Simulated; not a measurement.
**Single-point calculation of LiAlCl₄**

The run: single-point calculation of LiAlCl₄ (6 atoms in the cell). Method and program: DFT r2SCAN, scalar-relativistic, plane waves, PAW, no spin polarisation.

The structure was made by a generator, so it may or may not be a known phase.

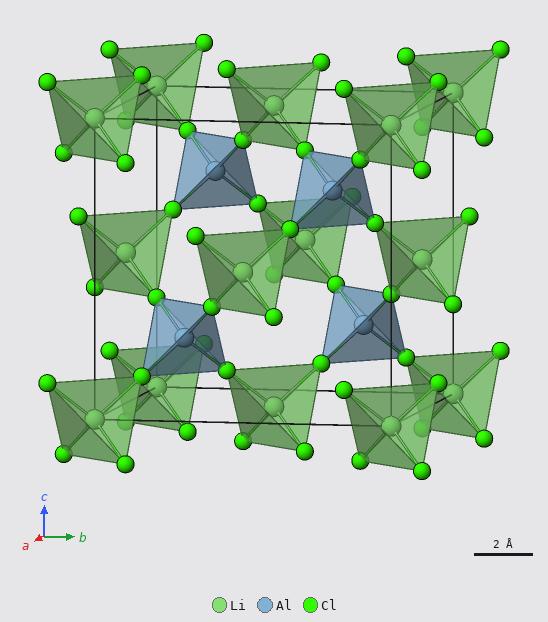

Figure 1. The structure as given in the input (polyhedral view of the cell 4 times as large as that of the calculation, set on its symmetry axes, seen slightly off an axis; polyhedra are completed across the faces of the cell).

**Input**
```yaml
crystal:
  lattice:
    - [0.0, 5.2572990044, 5.2572990044]
    - [5.2572990044, 0.0, 5.2572990044]
    - [5.2572990044, 5.2572990044, 0.0]
  atoms:
    - { symbol: Li, position: [0.0, 0.0, 0.0] }
    - { symbol: Al, position: [0.25, 0.25, 0.25] }
    - { symbol: Cl, position: [0.131686406, 0.131686406, 0.131686406] }
    - { symbol: Cl, position: [0.131686406, 0.131686406, 0.6049407819] }
    - { symbol: Cl, position: [0.131686406, 0.6049407819, 0.131686406] }
    - { symbol: Cl, position: [0.6049407819, 0.131686406, 0.131686406] }
basis:
  ecutwfc: 500
kpoints:
  mp_grid: { grid: [4, 4, 4] }
  band_path: { path: [VBM, CBM], npoints: 2 }
hamiltonian:
  xc: r2scan
scf:
  occupations: { method: gaussian, width: 0.02 }
output:
  forces: false
  stress: false
  eigenvalues: true
checkpoint:
  read: start.run
  write: ck
  compress: false
  write_wavefunctions: false
  write_every: 100000
```

Launch command:
```bash
dft run input.yaml --threads 1 --pin off --max-ram 2048MiB --backend cpu --events-out ev --progress --plain --runs-dir out
```

**Output**
```
Engine: dft, aarch64-unknown-linux-gnu
Pseudopotentials: kind: paw
Pseudopotential: Li, paw, valence charge 3, recommended cutoff 500 eV (meta_gga), Li.paw
Pseudopotential: Al, paw, valence charge 3, recommended cutoff 500 eV (meta_gga), Al.paw
Pseudopotential: Cl, paw, valence charge 7, recommended cutoff 500 eV (meta_gga), Cl.paw
Functional definition: r2SCAN
  parameter k0 = 0.174
  parameter k1 = 0.065
  parameter a1 = 4.9479
  exchange = r2scan_x(k0 = k0, k1 = k1, a1 = a1)
  correlation = r2scan_c
Crystal: 6 atoms, lattice volume = 290.615 Å³
Basis set: ecut = 500 eV, 7391 PW (Γ), exchange–correlation on 240×240×240 points (64 copies of the dense FFT grid, shifted against one another)
Bands: 23, of which v1, the nominal top of the filled ones, is band 17 counted from 1 (16 counted from 0)
Symmetry: 24 space group operations
Space group: F-43m (ITA 216), of the structure as read, at distance tolerance 6.6e-5 Å
k-points: 8 of 64 (time reversal used)
Non-local potential: Li, projectors of the file, l = 0: 3, l = 1: 2, l = 2: 1
Non-local potential: Al, projectors of the file, l = 0: 2, l = 1: 2, l = 2: 1
Non-local potential: Cl, projectors of the file, l = 0: 2, l = 1: 2, l = 2: 2
PAW form: soft (Blöchl's): semilocal exchange-correlation on the pseudo side does not see the compensation charge
PAW frozen core: Al, regenerated for the run's functional (the file was generated under x = pbe(κ = 0.804, μ = 0.2195149727645171), c = pbe(β = 0.06672455060314922))
PAW frozen core: Cl, regenerated for the run's functional (the file was generated under x = pbe(κ = 0.804, μ = 0.2195149727645171), c = pbe(β = 0.06672455060314922))
PAW one-centre angular grid: Li, 302 points (default); XC on 327 of its mesh's 2665 points in the sphere
PAW one-centre angular grid: Al, 302 points (default); XC on 160 Gauss nodes
PAW one-centre angular grid: Cl, 302 points (default); XC on 160 Gauss nodes
Initial density: read from a saved state, or passed on in memory by an earlier SCF of this step, an earlier step, the calling program or the single point that the run made first
Stability of the state it starts from, as read at its close in the unpolarized treatment: not read negative (Ritz values of 1 − χ₀K, real part plus size of imaginary part, from 1.1 to 1.3, by its mixing steps under the symmetry group of the SCF that read it)
Initial wavefunctions: pseudopotential atomic-orbital guess
Functional: x = r2scan, c = r2scan; τ floored in thin density (d = 2e-4 eV/Å³)
iter 1 solved again at ethr=1.37e-6 eV; its pass at ethr=3.10e-3 eV (dr2=4.64e-4 eV) is discarded
SCF iter   1: F=—  HF=-5090.495919 eV  |F-HF|=—  |Δ(HF+E_count)|=         —  Δρ=6.32e-6  dr2=9.67e-8  dr2_τ=4.19e-9  ethr=1.37e-6  ⟨swp⟩=3.6  Hψ=1694  notcnv=0
eigensolver tolerance schedule: the retry pair's looser diagonalisation over-reported the residual by 4797.76 of it (diagonalisation noise at an unbounded share of the residual, at the tolerance the schedule requests for it); recorded, not acted on — ethr = c·dr2/N_el stays at c = 1.0e-1
preconditioner: auto → Resta (q_TF=auto, 1.908 Å⁻¹)  ε∞=1.9  [insulator: Δε(μ)=6.259 eV  Ē_g=12.791 eV  σ=0.020 eV  W_gap=1.00  n_scr=26 (ndim 8)  ℏωp=12.3 eV  f_vac=0.446  D(μ)=0.00/eV (n_scr^D=0)  ε∞_Penn≈1.9  vacuum switching on, ρ_ref=1.2e-2 e/Å³]
SCF iter   2: F=—  HF=-5090.495878 eV  |F-HF|=—  |Δ(HF+E_count)|=   4.04e-5  Δρ=3.24e-6  dr2=2.33e-8  dr2_τ=1.69e-9  ethr=2.85e-10  ⟨swp⟩=7.9  Hψ=741  notcnv=0
SCF iter   3: F=-5090.495878 eV  HF=-5090.495878 eV  |F-HF|=2.45e-9  |Δ(HF+E_count)|=   1.51e-8  Δρ=1.07e-6  dr2=4.23e-9  dr2_τ=2.58e-10  ethr=6.85e-11  ⟨swp⟩=1.0  Hψ=491  notcnv=0
SCF 1 converged in 3 iterations: F = -5090.495878 eV  dr2 = 4.23e-9
  greatest PAW one-centre occupation: 0.999 electrons in one spin orbital (limit 2), on the Li atom at site 0 (counted from 0), in its partial waves of l = 0
NSCF: frozen V_eff on 16 k-points
NSCF: frozen V_eff on 16 k-points
NSCF: frozen V_eff on 16 k-points
NSCF: frozen V_eff on 5 k-points
NSCF: frozen V_eff on 5 k-points
NSCF: frozen V_eff on 5 k-points
NSCF: frozen V_eff on 2 k-points
NSCF: frozen V_eff on 3 k-points
SCF converged after 3 iterations
Free energy (F): -5090.495878 eV
Harris-Foulkes:  -5090.495878 eV  (|F-HF|=2.45e-9)
Internal energy: -5090.495878 eV  (E = F + TS)
E sigma→0 (E₀):  -5090.495878 eV
Fermi energy:    -1.110032 eV
--- Per-component energies (eV) ---
  E_band       = -375.737872
  E_kinetic    = 689.482567
  E_local      = -2274.457438  (includes V_loc(G=0)·N_el)
  E_nonlocal   = 88.678337
  E_hartree    = 837.709990
  E_xc         = -463.264140
  E_vxc        = -586.247655  (∫ρ·V_xc dr)
  E_paw        = -3161.314080  (= ΣΔE_a)
  E_vpaw       = -0.899402  (= ΣTr[D̂ρ^β])
  E_aug_tail   = 0.000051  (compensation charges beyond the density's cutoff)
  E_vtau       = 32.286488  (kinetic-family band-sum trace: ∫τ·v_τ [+ j·A + Jᵃ·Aᵃ] dr)
  E_ewald      = -806.725430
  E_core_change = -0.605735  (= ΣΔE_core)
  E_smearing   = -0.000000  (= −TS)
  E_closure    = -0.000000  (closes the sum)
  Σ components = -5090.495878   (vs F -5090.495878, Δ=0.00e0)
--- Band table (eV; the first three rows and the last of 8) ---
  k-point 0: bands = ["-49.4289", "-18.2214", "-17.6415", "-17.6415", "-17.6415", "-8.7266", "-6.7438", "-6.7438", "-6.7438", "-5.2076", "-5.2076", "-4.9150", "-4.9150", "-4.9150", "-4.2407", "-4.2407", "-4.2407", "2.0196", "3.3911", "3.6450", "3.6450", "3.6450", "5.8748"]
  k-point 1: bands = ["-49.4289", "-18.2001", "-17.6687", "-17.6417", "-17.6417", "-8.6245", "-6.7933", "-6.7033", "-6.7033", "-5.1787", "-5.1787", "-5.0780", "-4.9256", "-4.9256", "-4.3565", "-4.3565", "-4.2402", "2.3443", "3.6043", "3.9370", "3.9597", "3.9597", "5.2273"]
  k-point 2: bands = ["-49.4289", "-18.1765", "-17.6982", "-17.6420", "-17.6420", "-8.5099", "-6.8565", "-6.6607", "-6.6607", "-5.2326", "-5.1316", "-5.1316", "-4.9486", "-4.9486", "-4.4782", "-4.4782", "-4.2397", "2.6378", "4.1965", "4.3069", "4.3654", "4.3654", "4.5623"]
  k-point 7: bands = ["-49.4289", "-18.1592", "-17.7187", "-17.6426", "-17.6426", "-8.4165", "-7.0039", "-6.5893", "-6.5779", "-5.2745", "-5.1911", "-5.0650", "-5.0128", "-4.8922", "-4.5199", "-4.4475", "-4.4361", "3.1338", "4.1595", "4.4310", "4.5717", "4.9778", "5.2048"]
```

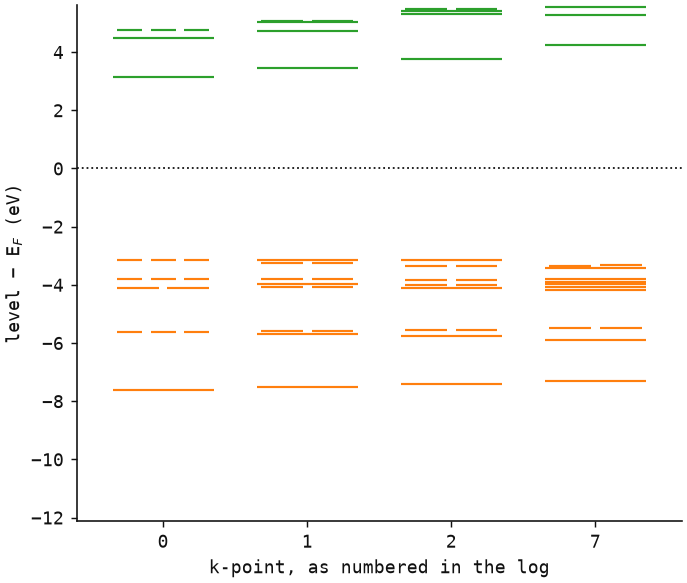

Figure 2. Kohn–Sham levels near the Fermi level (dotted) at the few k-points that the log prints; levels within 0.02 eV of each other stand side by side. Among these points the highest filled and lowest empty levels are 6.26 eV apart, which is the gap on the mesh.

**Key numbers**

```json
{"quantity": "outcome", "value": "converged"}
{"quantity": "space group (tolerance 0.01 Å)", "value": "F-43m (216)"}
{"quantity": "electrons treated", "value": "34"}
{"quantity": "free energy", "value": "−5090.4959 eV"}
{"quantity": "Fermi energy", "value": "−1.110 eV"}
{"quantity": "gap on the k-point mesh", "value": "6.26 eV"}
{"quantity": "gap on the band path", "value": "6.26 eV"}
{"quantity": "hardware", "value": "1 thread of Arm Neoverse V1, 24 GiB of memory available, shared host"}
{"quantity": "wall time", "value": "44 s"}
{"quantity": "peak memory", "value": "1 GiB"}
```
